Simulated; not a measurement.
# Geometry relaxation of AlBH$_{2}$OF$_{2}$

AlBH$_{2}$OF$_{2}$, SMILES O[B](F)[AlH][F], computed with r2SCAN/def2-SVP, RKS.

The geometry comes from this level: PBE0-D4/def2-TZVP. Figures and captions count atoms from 1; the log counts them from 0 in places.

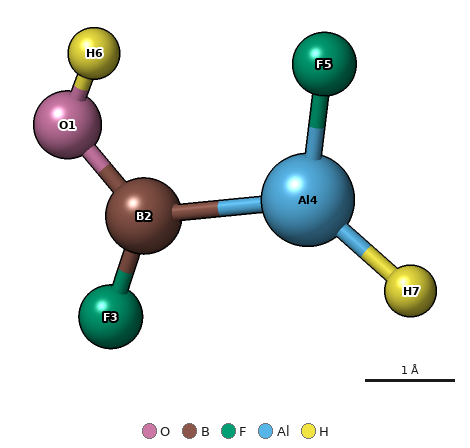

*The structure as given in the input (ball-and-stick view, seen at a tilt; atoms are numbered from 1 in the order of the input). Sticks mark near contacts.*

Bond lengths as drawn: Al–B 2.15 Å, Al–F 1.66 Å, Al–H 1.58 Å, B–F 1.33 Å, B–O 1.35 Å and H–O 0.96 Å.

**Input file**
```yaml
crystal:
  periodic: [false, false, false]
  atoms:
    - {symbol: O, position_ang: [0.462300, -0.166500, 1.769000]}
    - {symbol: B, position_ang: [0.511800, -0.675600, 0.519100]}
    - {symbol: F, position_ang: [1.170800, -1.824800, 0.394500]}
    - {symbol: Al, position_ang: [-0.411500, 0.301600, -1.162100]}
    - {symbol: F, position_ang: [-1.152700, 1.713100, -0.697800]}
    - {symbol: H, position_ang: [-0.019900, 0.662300, 1.825000]}
    - {symbol: H, position_ang: [-0.499600, -0.078200, -2.693300]}
basis:
  gaussian: {orbitals: def2-SVP}
hamiltonian: {xc: {name: r2SCAN}}
relax: {}
```

Launched with:
```bash
dft run input.yaml --threads 1 --pin off --max-ram 3480MiB --events-out events.jsonl --progress --plain --runs-dir runs
```

**Log**
```
The last accepted step is kept in runs//last_step.txt (removed where the run ends without a failure and the disk answers)
Functional definition: r2SCAN
  name "r2SCAN"
  parameter k0 = 0.174
  parameter k1 = 0.065
  parameter a1 = 4.9479
  exchange = r2scan_x(k0 = k0, k1 = k1, a1 = a1)
  correlation = r2scan_c
902 factors; their error is unknown
mean field evaluation 1: about -14771.9227 eV, gradient 6.0e1 eV
mean field evaluation 2: about -14749.8837 eV, gradient 1.2e2 eV
mean field evaluation 4: about -14777.9278 eV, gradient 8.1e0 eV
mean field evaluation 8: about -14778.0388 eV, gradient 2.0e-1 eV
mean field evaluation 16: about -14777.9934 eV, gradient 4.6e-5 eV
mean field -14777.99342459 eV, -543.0812414699 hartree, gradient 4.6e-5 eV, S^2 0.000000; 0 other end points of the search recorded, 0 dependent functions left out
the calculation of the forces begins
reference -14777.99343619 eV, -543.0812418963 hartree; 23, 23 occupied and 61, 61 virtual orbitals, 902 factors
relax step   1: F+E_penalty+E_count = -14777.99342459 eV  Δ(F+E_penalty+E_count) = +0.000e0 eV  max|allowed force component| = 4.737e-1 eV/Å  Δτ_max = 0.0000 Å  (25 SCF iters, accepted)
these checks for a lower state are left out or cut short: starts, cluster_reference, orbital_swaps, neighbouring_geometries, increment
902 factors; their error is unknown
mean field -14777.99877318 eV, -543.0814380269 hartree, gradient 1.2e-5 eV, S^2 0.000000; 0 other end points of the search recorded, 0 dependent functions left out
the calculation of the forces begins
reference -14777.99878476 eV, -543.0814384526 hartree; 23, 23 occupied and 61, 61 virtual orbitals, 902 factors
relax step   2: F+E_penalty+E_count = -14777.99877318 eV  Δ(F+E_penalty+E_count) = -5.349e-3 eV  max|allowed force component| = 2.803e-1 eV/Å  Δτ_max = 0.0143 Å  (32 SCF iters, accepted)
these checks for a lower state are left out or cut short: starts, cluster_reference, orbital_swaps, neighbouring_geometries, increment
902 factors; their error is unknown
mean field -14778.00075136 eV, -543.0815107236 hartree, gradient 1.3e-5 eV, S^2 0.000000; 0 other end points of the search recorded, 0 dependent functions left out
the calculation of the forces begins
reference -14778.00076292 eV, -543.0815111487 hartree; 23, 23 occupied and 61, 61 virtual orbitals, 902 factors
relax step   3: F+E_penalty+E_count = -14778.00075136 eV  Δ(F+E_penalty+E_count) = -1.978e-3 eV  max|allowed force component| = 2.313e-2 eV/Å  Δτ_max = 0.0079 Å  (31 SCF iters, accepted)
these checks for a lower state are left out or cut short: starts, cluster_reference, orbital_swaps, neighbouring_geometries, increment
902 factors; their error is unknown
mean field evaluation 32: about -14778.0388 eV, gradient 1.7e-3 eV
mean field -14778.00071410 eV, -543.0815093545 hartree, gradient 1.3e-5 eV, S^2 0.000000; 0 other end points of the search recorded, 0 dependent functions left out
the calculation of the forces begins
reference -14778.00072566 eV, -543.0815097794 hartree; 23, 23 occupied and 61, 61 virtual orbitals, 902 factors
relax step   4: F+E_penalty+E_count = -14778.00071410 eV  Δ(F+E_penalty+E_count) = +3.726e-5 eV  max|allowed force component| = 3.807e-2 eV/Å  Δτ_max = 0.0065 Å  (31 SCF iters, rejected (line search))
these checks for a lower state are left out or cut short: starts, cluster_reference, orbital_swaps, neighbouring_geometries, increment
902 factors; their error is unknown
mean field -14778.00083939 eV, -543.0815139587 hartree, gradient 9.8e-6 eV, S^2 0.000000; 0 other end points of the search recorded, 0 dependent functions left out
the calculation of the forces begins
reference -14778.00085095 eV, -543.0815143836 hartree; 23, 23 occupied and 61, 61 virtual orbitals, 902 factors
relax step   5: F+E_penalty+E_count = -14778.00083939 eV  Δ(F+E_penalty+E_count) = -8.803e-5 eV  max|allowed force component| = 1.581e-2 eV/Å  Δτ_max = 0.0032 Å  (24 SCF iters, accepted)
these checks for a lower state are left out or cut short: starts, cluster_reference, orbital_swaps, neighbouring_geometries, increment
902 factors; their error is unknown
mean field -14778.00089761 eV, -543.0815160983 hartree, gradient 1.3e-5 eV, S^2 0.000000; 0 other end points of the search recorded, 0 dependent functions left out
the calculation of the forces begins
reference -14778.00090917 eV, -543.0815165231 hartree; 23, 23 occupied and 61, 61 virtual orbitals, 902 factors
relax step   6: F+E_penalty+E_count = -14778.00089761 eV  Δ(F+E_penalty+E_count) = -5.822e-5 eV  max|allowed force component| = 1.010e-2 eV/Å  Δτ_max = 0.0055 Å  (31 SCF iters, accepted)
these checks for a lower state are left out or cut short: starts, cluster_reference, orbital_swaps, neighbouring_geometries, increment
902 factors; their error is unknown
mean field -14778.00100703 eV, -543.0815201195 hartree, gradient 1.2e-5 eV, S^2 0.000000; 0 other end points of the search recorded, 0 dependent functions left out
the calculation of the forces begins
reference -14778.00101858 eV, -543.0815205440 hartree; 23, 23 occupied and 61, 61 virtual orbitals, 902 factors
relax step   7: F+E_penalty+E_count = -14778.00100703 eV  Δ(F+E_penalty+E_count) = -1.094e-4 eV  max|allowed force component| = 1.820e-3 eV/Å  Δτ_max = 0.0136 Å  (31 SCF iters, accepted)
these checks for a lower state are left out or cut short: starts, cluster_reference, orbital_swaps, neighbouring_geometries, increment
902 factors; their error is unknown
mean field evaluation 64: about -14778.0010 eV, gradient 1.2e-5 eV
mean field -14778.00104495 eV, -543.0815215132 hartree, gradient 1.2e-5 eV, S^2 0.000000; 0 other end points of the search recorded, 0 dependent functions left out
the calculation of the forces begins
reference -14778.00105650 eV, -543.0815219374 hartree; 23, 23 occupied and 61, 61 virtual orbitals, 902 factors
relax step   8: F+E_penalty+E_count = -14778.00104495 eV  Δ(F+E_penalty+E_count) = -3.792e-5 eV  max|allowed force component| = 7.629e-3 eV/Å  Δτ_max = 0.0130 Å  (31 SCF iters, accepted)
```

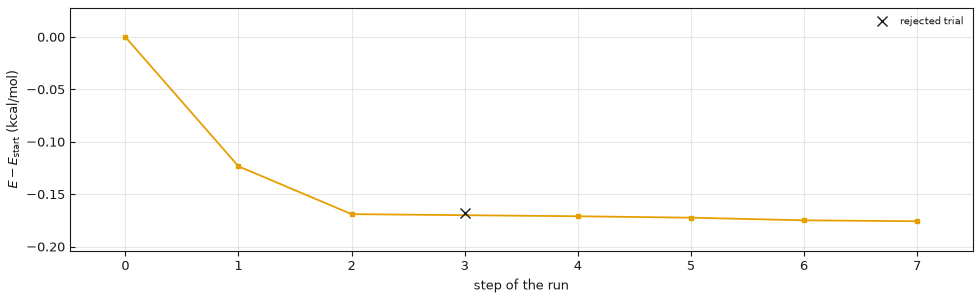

*Progress of the relaxation, step by step (the first geometry is step 0 here and step 1 in the log).*

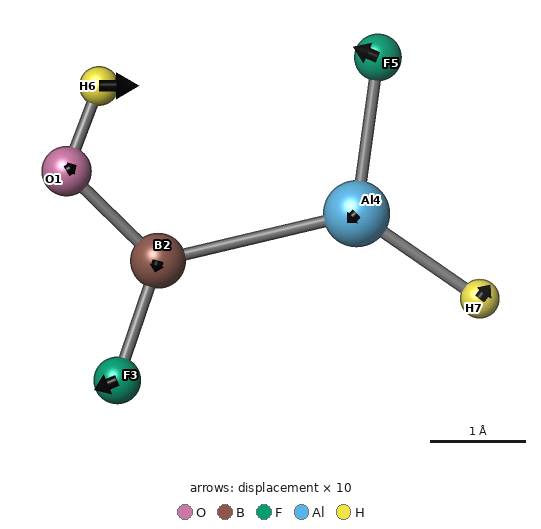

*The starting structure with the displacements as black arrows, magnified 10 times (ball-and-stick view, seen on its broad side). The two geometries are laid on each other by the best rigid fit.*

The energy falls by 0.18 kcal/mol in 7 geometry steps. The largest force component goes from 0.47 to 0.0076 eV/Å. The line search rejected the trial step at point 3 (counted from 0) and went back. H6 moves most after the best rigid fit: 0.043 Å. By element the largest moves are H 0.043 Å, F 0.029 Å, Al 0.014 Å, B 0.013 Å, O 0.012 Å. Distances before and after: Al4–F5 1.661 → 1.679 Å, B2–Al4 2.153 → 2.146 Å, O1–H6 0.961 → 0.967 Å, B2–F3 1.331 → 1.336 Å. (Atoms are counted from 1 in the order of the input.)

```
902 factors; their error is unknown
mean field -14778.00104495 eV, -543.0815215132 hartree, gradient 1.2e-5 eV, S^2 0.000000; 1 other end points of the search recorded, 0 dependent functions left out
the calculation of the forces begins
reference -14778.00105650 eV, -543.0815219374 hartree; 23, 23 occupied and 61, 61 virtual orbitals, 902 factors
Total energy: -14778.00105650 eV, -543.0815219374 hartree
Atom 0 at     0.456619    -0.157938     1.761947 Å, force    -0.002974     0.002751    -0.007629 eV/Å
Atom 1 at     0.517679    -0.686757     0.517043 Å, force    -0.001000     0.000287     0.003636 eV/Å
Atom 2 at     1.181807    -1.840789     0.412692 Å, force     0.001564    -0.001227     0.000962 eV/Å
Atom 3 at    -0.403801     0.290642    -1.156935 Å, force     0.000915    -0.000709    -0.001452 eV/Å
Atom 4 at    -1.150199     1.713886    -0.669298 Å, force    -0.000180     0.000212     0.000573 eV/Å
Atom 5 at    -0.033257     0.674930     1.786636 Å, force     0.002163    -0.001981     0.003491 eV/Å
Atom 6 at    -0.507648    -0.062074    -2.697685 Å, force    -0.000489     0.000667     0.000418 eV/Å
Dipole moment:    -0.077785     0.125761    -0.015006 e Å
```

**Trajectory as extended XYZ (Å, eV, eV/Å), 8 frames, from step=1 to step=8**
```
7
Properties=species:S:1:pos:R:3:forces:R:3 step=1 energy=-14777.99343
O     0.4623   -0.1665    1.7690    0.1442  -0.1942   0.1404
B     0.5118   -0.6756    0.5191   -0.1287   0.1582  -0.1614
F     1.1708   -1.8248    0.3945    0.1240  -0.2131  -0.0156
Al   -0.4115    0.3016   -1.1621    0.2755  -0.4656  -0.0097
F    -1.1527    1.7131   -0.6978   -0.2563   0.4737   0.1234
H    -0.0199    0.6623    1.8250   -0.1475   0.2437  -0.0150
H    -0.4996   -0.0782   -2.6933   -0.0113  -0.0028  -0.0621
7
Properties=species:S:1:pos:R:3:forces:R:3 step=2 energy=-14777.99877
O     0.4631   -0.1679    1.7681    0.0503  -0.0541   0.0915
B     0.5142   -0.6807    0.5178   -0.0630   0.0947  -0.0514
F     1.1752   -1.8328    0.3967    0.0412  -0.0755  -0.0125
Al   -0.4099    0.3031   -1.1542    0.1444  -0.2803  -0.0865
F    -1.1613    1.7229   -0.7036   -0.1307   0.2532   0.0911
H    -0.0215    0.6647    1.8189   -0.0387   0.0572  -0.0219
H    -0.4986   -0.0773   -2.6892   -0.0034   0.0049  -0.0104
7
Properties=species:S:1:pos:R:3:forces:R:3 step=3 energy=-14778.00075
O     0.4627   -0.1673    1.7708   -0.0003   0.0108   0.0019
B     0.5147   -0.6785    0.5182   -0.0171   0.0063   0.0153
F     1.1750   -1.8335    0.3965    0.0065  -0.0016   0.0029
Al   -0.4079    0.2962   -1.1575    0.0122  -0.0091  -0.0189
F    -1.1603    1.7240   -0.6970   -0.0095   0.0140   0.0066
H    -0.0228    0.6672    1.8190    0.0092  -0.0231  -0.0230
H    -0.5001   -0.0762   -2.6956   -0.0010   0.0027   0.0153
7
Properties=species:S:1:pos:R:3:forces:R:3 step=4 energy=-14778.00071 accepted=F
O     0.4650   -0.1644    1.7687   -0.0126  -0.0092   0.0096
B     0.5099   -0.6829    0.5190    0.0381   0.0211  -0.0013
F     1.1785   -1.8334    0.3984   -0.0156  -0.0015   0.0032
Al   -0.4073    0.2960   -1.1572   -0.0227   0.0005   0.0027
F    -1.1586    1.7248   -0.6939    0.0093  -0.0107  -0.0018
H    -0.0257    0.6668    1.8140    0.0014  -0.0046  -0.0150
H    -0.5008   -0.0750   -2.6947    0.0022   0.0043   0.0026
7
Properties=species:S:1:pos:R:3:forces:R:3 step=5 energy=-14778.00084
O     0.4628   -0.1666    1.7701    0.0018  -0.0002   0.0065
B     0.5140   -0.6796    0.5184   -0.0015   0.0039   0.0044
F     1.1758   -1.8340    0.3977    0.0002   0.0002   0.0015
Al   -0.4070    0.2965   -1.1575   -0.0025   0.0004  -0.0032
F    -1.1605    1.7241   -0.6955    0.0012  -0.0007   0.0019
H    -0.0235    0.6671    1.8159    0.0003  -0.0059  -0.0158
H    -0.5005   -0.0756   -2.6948    0.0004   0.0023   0.0048
7
Properties=species:S:1:pos:R:3:forces:R:3 step=6 energy=-14778.00090
O     0.4623   -0.1653    1.7688    0.0027  -0.0052   0.0101
B     0.5138   -0.6812    0.5185    0.0086  -0.0015  -0.0050
F     1.1769   -1.8351    0.4001   -0.0043   0.0025   0.0004
Al   -0.4064    0.2959   -1.1573   -0.0082   0.0054   0.0056
F    -1.1595    1.7230   -0.6919    0.0061  -0.0080   0.0000
H    -0.0247    0.6680    1.8107   -0.0054   0.0056  -0.0085
H    -0.5011   -0.0736   -2.6945    0.0004   0.0013  -0.0026
7
Properties=species:S:1:pos:R:3:forces:R:3 step=7 energy=-14778.00101
O     0.4594   -0.1616    1.7654    0.0004  -0.0008   0.0002
B     0.5160   -0.6839    0.5178    0.0000   0.0003   0.0007
F     1.1793   -1.8380    0.4064    0.0009  -0.0012   0.0010
Al   -0.4052    0.2932   -1.1568   -0.0014   0.0016  -0.0016
F    -1.1548    1.7184   -0.6806    0.0014  -0.0018   0.0018
H    -0.0291    0.6715    1.7983   -0.0011   0.0014  -0.0015
H    -0.5044   -0.0677   -2.6960   -0.0003   0.0004  -0.0005
7
Properties=species:S:1:pos:R:3:forces:R:3 step=8 energy=-14778.00105
O     0.4566   -0.1579    1.7619   -0.0030   0.0028  -0.0076
B     0.5177   -0.6868    0.5170   -0.0010   0.0003   0.0036
F     1.1818   -1.8408    0.4127    0.0016  -0.0012   0.0010
Al   -0.4038    0.2906   -1.1569    0.0009  -0.0007  -0.0015
F    -1.1502    1.7139   -0.6693   -0.0002   0.0002   0.0006
H    -0.0333    0.6749    1.7866    0.0022  -0.0020   0.0035
H    -0.5076   -0.0621   -2.6977   -0.0005   0.0007   0.0004
```

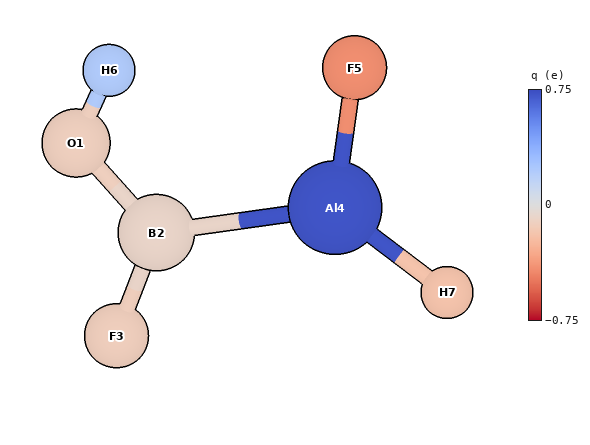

*Mulliken charges, as the colour of each atom (ball-and-stick view, seen at a tilt; atoms are numbered from 1 in the order of the input).*

By element: O −0.12, B −0.08, F −0.41 to −0.13, Al +0.72 and H −0.19 to +0.22 e.

**Key numbers**

| quantity | value |
| --- | --- |
| outcome | converged |
| total energy | −543.081522 hartree |
| basis functions | 84 |
| largest force | 0.009 eV/Å |
| SCF solution under orbital rotations | stable |
| dipole moment | 0.71 D |
| hardware | 1 thread of Arm Neoverse V1, 24 GiB of memory available, shared host |
| wall time | 41 s |
| peak memory | 0.16 GiB |
